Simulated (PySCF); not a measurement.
# C₇H₁₀N (charge +1): spin–spin coupling calculation

C₇H₁₀N, charge +1, SMILES CC[n+]1ccccc1, computed with B97-D/IGLO-II indirect spin-spin coupling, non-relativistic, gas phase (PySCF 2.14.0).

The geometry comes from this level: GFN2-xTB. Figures and captions count atoms from 1; the log counts them from 0 in places.

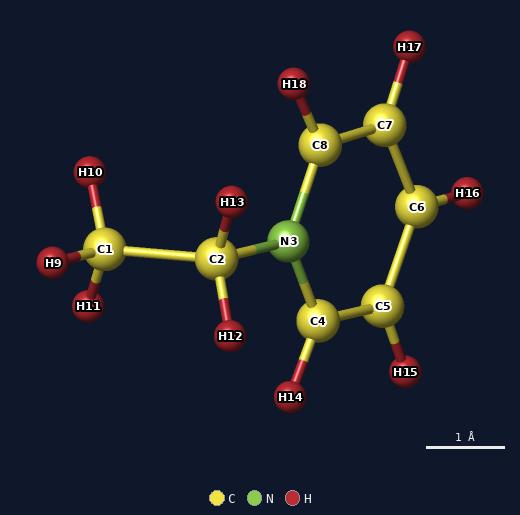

**Figure 1.** The input geometry (ball-and-stick view, seen at a tilt; atoms are numbered from 1 in the order of the input). Bond lengths as drawn: C–C 1.38 to 1.53 Å, C–H 1.08 to 1.09 Å and C–N 1.34 to 1.46 Å.

**Input**
```
{"job": {"kind": "j", "xc": "B97-D", "basis": "IGLO-II"}, "charge": 1, "multiplicity": 1}
C     -2.337805    -0.378088    -0.638233
C     -1.585859     0.165520     0.573804
N     -0.150517     0.141975     0.329396
C      0.557194    -0.951480     0.632132
C      1.907793    -1.026438     0.359579
C      2.540316     0.053719    -0.242836
C      1.786090     1.178115    -0.553519
C      0.438893     1.189846    -0.255852
H     -3.404261    -0.353874    -0.436340
H     -2.143421     0.224630    -1.521773
H     -2.053367    -1.406412    -0.846055
H     -1.805045    -0.441802     1.453609
H     -1.893120     1.193378     0.774241
H      0.030353    -1.769130     1.102568
H      2.454078    -1.919470     0.617284
H      3.595658     0.020870    -0.463755
H      2.235175     2.039291    -1.021519
H     -0.180914     2.045668    -0.481050
```

The first line tells a small driver script what to run in PySCF; the rest is the geometry in Å.

Run as:
```bash
OMP_NUM_THREADS=1 python <driver script> task.json out
```

**What the program printed**
```
coarse grid: 14864 points
cycle   1  E = -327.0690035446  dE =  1.215e+00  |g| = 5.197e-01  |ddm| = 3.457e+00
cycle   2  E = -326.8548958510  dE =  2.141e-01  |g| = 1.044e+00  |ddm| = 1.153e+00
cycle   3  E = -327.1198204134  dE = -2.649e-01  |g| = 2.429e-01  |ddm| = 8.277e-01
cycle   4  E = -327.1343963378  dE = -1.458e-02  |g| = 7.495e-02  |ddm| = 2.128e-01
cycle   5  E = -327.1358128284  dE = -1.416e-03  |g| = 1.808e-02  |ddm| = 6.029e-02
cycle   6  E = -327.1358792960  dE = -6.647e-05  |g| = 7.327e-03  |ddm| = 1.569e-02
cycle   7  E = -327.1358919034  dE = -1.261e-05  |g| = 1.314e-03  |ddm| = 5.443e-03
cycle   8  E = -327.1358922975  dE = -3.941e-07  |g| = 4.689e-04  |ddm| = 1.368e-03
final grid: 143168 points
cycle   9  E = -327.1081079831  dE = -2.567e-04  |g| = 9.735e-03  |ddm| = 5.011e-02
cycle  10  E = -327.1080821016  dE =  2.588e-05  |g| = 1.360e-02  |ddm| = 1.452e-02
cycle  11  E = -327.1081210032  dE = -3.890e-05  |g| = 4.969e-03  |ddm| = 1.101e-02
cycle  12  E = -327.1081270052  dE = -6.002e-06  |g| = 1.088e-03  |ddm| = 3.823e-03
cycle  13  E = -327.1081272883  dE = -2.831e-07  |g| = 3.762e-04  |ddm| = 9.640e-04
cycle  14  E = -327.1081273206  dE = -3.227e-08  |g| = 1.117e-04  |ddm| = 3.088e-04
cycle  15  E = -327.1081273236  dE = -3.017e-09  |g| = 3.582e-05  |ddm| = 1.056e-04
cycle  16  E = -327.1081273239  dE = -3.112e-10  |g| = 1.507e-05  |ddm| = 3.770e-05
```

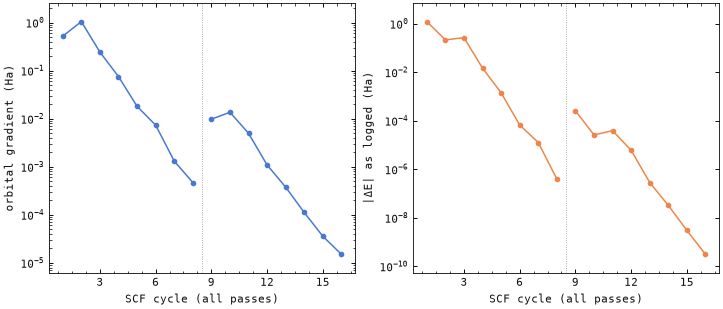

**Figure 2.** Convergence of the self-consistent field: orbital gradient and size of the energy change against the SCF cycle. The dotted line marks the change from a coarse to the final integration grid. The first 8 cycles use a coarse grid, the final grid takes over at cycle 9, and the field converges after 16 cycles in all.

```
converged SCF energy = -327.1081273239

Indirect spin-spin couplings (Hz)
  i      j    bonds     total        FC       PSO       DSO        SD
  0 C    1 C    1     34.182    34.582    -0.599     0.199         -
  0 C    2 N    2      0.860     0.598     0.188    -0.020     0.094
  0 C    3 C    3      1.058     1.082    -0.015    -0.009         -
  0 C    4 C    4     -0.742    -0.736     0.037    -0.043         -
  0 C    5 C    5      0.937     0.955     0.026    -0.044         -
  0 C    6 C    4     -0.742    -0.735     0.037    -0.043         -
  0 C    7 C    3      1.060     1.084    -0.015    -0.009         -
  0 C    8 H    1    121.135   119.804     0.700     0.631         -
  0 C    9 H    1    119.613   118.180     0.740     0.693         -
  0 C   10 H    1    119.516   118.083     0.740     0.693         -
  0 C   11 H    2     -4.308    -4.248     0.115    -0.174         -
  0 C   12 H    2     -4.326    -4.266     0.114    -0.173         -
  0 C   13 H    4     -0.456    -0.432    -0.047     0.023         -
  0 C   15 H    6     -0.488    -0.470     0.209    -0.226         -
  0 C   17 H    4     -0.454    -0.430    -0.048     0.024         -
  1 C    2 N    1     -9.713    -9.355     0.336    -0.126    -0.568
  1 C    3 C    2      2.692     3.064    -0.361    -0.011         -
  1 C    4 C    3      2.669     2.677     0.072    -0.080         -
  1 C    5 C    4     -0.879    -0.817     0.012    -0.075         -
  1 C    6 C    3      2.672     2.679     0.072    -0.080         -
  1 C    7 C    2      2.705     3.075    -0.360    -0.010         -
  1 C    8 H    2     -1.437    -1.474     0.143    -0.106         -
  1 C    9 H    2     -6.168    -6.055     0.010    -0.123         -
  1 C   10 H    2     -6.181    -6.069     0.011    -0.123         -
  1 C   11 H    1    133.337   132.476    -0.112     0.974         -
  1 C   12 H    1    133.322   132.460    -0.112     0.974         -
  1 C   13 H    3      4.566     4.625    -0.199     0.141         -
  1 C   14 H    4      0.276     0.287     0.309    -0.321         -
  1 C   15 H    5      0.610     0.649     0.303    -0.342         -
  1 C   16 H    4      0.271     0.283     0.309    -0.320         -
  1 C   17 H    3      4.582     4.640    -0.201     0.143         -
  2 N    3 C    1    -16.372   -19.991     4.315    -0.130    -0.568
  2 N    4 C    2      2.307     1.830     0.138    -0.002     0.341
  2 N    5 C    3     -5.702    -4.309    -0.333    -0.005    -1.054
  2 N    6 C    2      2.308     1.832     0.138    -0.002     0.341
  2 N    7 C    1    -16.371   -19.990     4.316    -0.130    -0.568
  2 N    8 H    3     -7.322    -7.312    -0.115     0.141    -0.036
  2 N    9 H    3     -1.269    -1.306     0.057    -0.065     0.044
  2 N   10 H    3     -1.289    -1.326     0.058    -0.065     0.045
  2 N   11 H    2      1.271     1.243     0.064    -0.026    -0.010
  2 N   12 H    2      1.271     1.241     0.065    -0.026    -0.009
  2 N   13 H    2     -1.440    -2.173     0.642     0.062     0.029
  2 N   14 H    3     -4.109    -4.214    -0.089     0.186     0.008
  2 N   15 H    4      0.790     0.776    -0.178     0.162     0.030
  2 N   16 H    3     -4.102    -4.207    -0.089     0.186     0.008
  2 N   17 H    2     -1.440    -2.173     0.643     0.062     0.029
  3 C    4 C    1     68.310    74.749    -6.696     0.257         -
  3 C    5 C    2     -4.263    -4.808     0.551    -0.005         -
  3 C    6 C    3      9.889     9.622     0.267    -0.000         -
  3 C    7 C    2     -2.142    -1.468    -0.642    -0.032         -
  3 C    9 H    4     -0.271    -0.254     0.153    -0.170         -
  3 C   11 H    3      5.105     5.289    -0.354     0.169         -
  3 C   12 H    3      6.575     6.695     0.353    -0.473         -
  3 C   13 H    1    174.020   173.469    -0.534     1.085         -
  3 C   14 H    2      3.075     4.275    -0.937    -0.263         -
  3 C   15 H    3      7.544     7.595     0.436    -0.487         -
  3 C   16 H    4     -1.766    -1.710     0.398    -0.454         -
  3 C   17 H    3      5.757     6.020     0.331    -0.594         -
  4 C    5 C    1     59.233    65.611    -6.605     0.226         -
  4 C    6 C    2     -2.824    -3.078     0.266    -0.013         -
  4 C    7 C    3      9.893     9.626     0.267    -0.000         -
  4 C   10 H    5      0.208     0.204     0.044    -0.041         -
  4 C   11 H    4     -0.226    -0.186     0.194    -0.233         -
  4 C   12 H    4      0.775     0.838     0.289    -0.353         -
  4 C   13 H    2      0.769     1.879    -0.794    -0.315         -
  4 C   14 H    1    164.832   164.283    -0.334     0.883         -
  4 C   15 H    2     -0.353     0.817    -0.825    -0.345         -
  4 C   16 H    3      7.667     7.785     0.395    -0.514         -
  4 C   17 H    4     -1.485    -1.450     0.430    -0.465         -
  5 C    6 C    1     59.207    65.586    -6.605     0.226         -
  5 C    7 C    2     -4.261    -4.807     0.551    -0.005         -
  5 C    8 H    6      0.239     0.276     0.213    -0.250         -
  5 C    9 H    6     -0.197    -0.151     0.068    -0.113         -
  5 C   10 H    6     -0.197    -0.151     0.067    -0.113         -
  5 C   11 H    5      0.510     0.583     0.206    -0.279         -
  5 C   12 H    5      0.509     0.582     0.206    -0.279         -
  5 C   13 H    3      6.186     6.264     0.425    -0.504         -
  5 C   14 H    2     -2.180    -0.956    -0.866    -0.359         -
  5 C   15 H    1    163.743   163.525    -0.618     0.836         -
  5 C   16 H    2     -2.167    -0.943    -0.865    -0.359         -
  5 C   17 H    3      6.185     6.263     0.425    -0.504         -
  6 C    7 C    1     68.268    74.708    -6.697     0.257         -
  6 C    9 H    5      0.208     0.205     0.044    -0.041         -
  6 C   11 H    4      0.777     0.841     0.290    -0.353         -
  6 C   12 H    4     -0.218    -0.179     0.193    -0.233         -
  6 C   13 H    4     -1.488    -1.452     0.430    -0.465         -
  6 C   14 H    3      7.673     7.791     0.395    -0.513         -
  6 C   15 H    2     -0.388     0.782    -0.826    -0.345         -
  6 C   16 H    1    164.804   164.255    -0.334     0.883         -
  6 C   17 H    2      0.764     1.873    -0.795    -0.315         -
  7 C   10 H    4     -0.270    -0.253     0.152    -0.170         -
  7 C   11 H    3      6.576     6.696     0.353    -0.473         -
  7 C   12 H    3      5.128     5.313    -0.356     0.171         -
  7 C   13 H    3      5.765     6.027     0.331    -0.593         -
  7 C   14 H    4     -1.765    -1.709     0.398    -0.454         -
  7 C   15 H    3      7.537     7.588     0.436    -0.487         -
  7 C   16 H    2      3.067     4.268    -0.938    -0.263         -
  7 C   17 H    1    173.969   173.418    -0.535     1.086         -
  8 H    9 H    2    -15.093   -15.014     2.508    -2.588         -
  8 H   10 H    2    -15.131   -15.051     2.505    -2.584         -
  8 H   11 H    3      2.455     2.561     0.272    -0.378         -
  8 H   12 H    3      2.433     2.540     0.277    -0.384         -
  8 H   13 H    5     -0.164    -0.103     0.599    -0.659         -
  8 H   15 H    7     -0.202    -0.115     0.894    -0.981         -
  8 H   17 H    5     -0.163    -0.103     0.600    -0.660         -
  9 H   10 H    2    -13.016   -12.963     2.408    -2.461         -
  9 H   11 H    3     11.105    11.300     2.587    -2.781         -
  9 H   12 H    3      4.021     4.125     0.272    -0.376         -
  9 H   14 H    6     -0.167    -0.069     0.772    -0.870         -
  9 H   17 H    5      0.201     0.118    -1.204     1.287         -
 10 H   11 H    3      3.984     4.089     0.278    -0.383         -
 10 H   12 H    3     11.114    11.308     2.587    -2.781         -
 10 H   13 H    5      0.198     0.116    -1.198     1.280         -
 10 H   16 H    6     -0.167    -0.069     0.773    -0.871         -
 11 H   12 H    2    -13.709   -13.616     1.933    -2.027         -
 11 H   13 H    4     -0.420    -0.566    -1.934     2.080         -
 11 H   15 H    6     -0.418    -0.300     1.081    -1.199         -
 11 H   17 H    4     -0.305    -0.171     1.468    -1.603         -
 12 H   13 H    4     -0.308    -0.173     1.468    -1.603         -
 12 H   15 H    6     -0.417    -0.299     1.081    -1.199         -
 12 H   17 H    4     -0.424    -0.571    -1.945     2.092         -
 13 H   14 H    3      6.034     6.267     0.078    -0.311         -
 13 H   15 H    4      0.298     0.477     1.680    -1.859         -
 13 H   16 H    5      0.688     0.866     1.752    -1.930         -
 13 H   17 H    4      0.997     1.196     1.939    -2.139         -
 14 H   15 H    3      7.099     7.355     0.261    -0.517         -
 14 H   16 H    4      0.457     0.651     1.719    -1.913         -
 14 H   17 H    5      0.685     0.863     1.752    -1.931         -
 15 H   16 H    3      7.101     7.357     0.261    -0.517         -
 15 H   17 H    4      0.298     0.477     1.680    -1.859         -
 16 H   17 H    3      6.036     6.269     0.076    -0.309         -
```

**Results in brief**

- outcome: converged
- total energy: −327.108127 hartree
- HOMO: −11.92 eV
- LUMO: −7.35 eV
- hardware: 1 CPU thread, shared host
- wall time: 60 s
- peak memory: 0.84 GiB

Settings chosen away from the usual ones: B97-D/IGLO-II.

Hardware used: one thread of Arm Neoverse V1. The machine was shared with other jobs.
